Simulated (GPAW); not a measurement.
# Eigenchannels: Sc chain with one atom pushed 0.3 Å aside at constant bond length

The transmission of a Sc chain with one atom pushed 0.3 Å aside at constant bond length is taken apart here into eigenchannels, independent ways through the junction (PBE in GPAW). They are numbered by size at each energy, so that one number can stand for different waves at different energies. At some energies further channels pass something, which are left out here. The atoms stand where they were built, without relaxation. Both spins are treated alike.

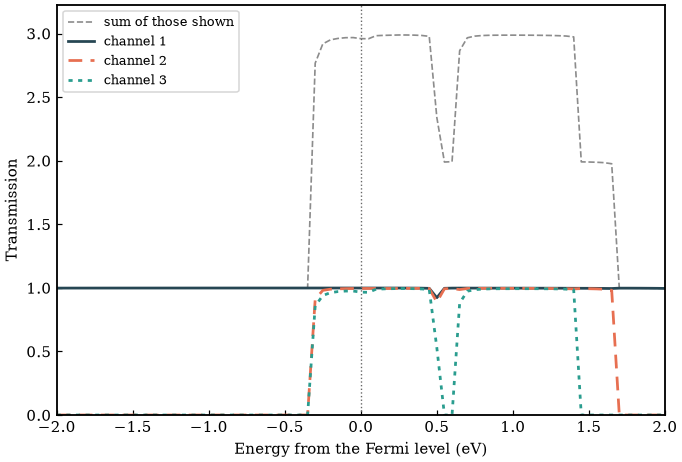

At the Fermi level channel 1, channel 2 and channel 3 pass 1.00, 1.00 and 0.97 of an electron wave for each spin. In this window channel 2 passes more than a tenth only between −0.30 and 1.65 eV. The leads are straight, evenly spaced chains, which a free chain of such atoms needn't be. Between the leads the chain isn't straight: an atom stands 0.3 Å off the axis.

Values given without a source come from calculations.

Run time: 2.3 min on 1 thread of Arm Neoverse V1, shared host (GPAW, transmission, PBE, LCAO, Sc, 13 atoms, k-mesh 1×1×2, basis szp(dzp), transverse mesh 1×1).
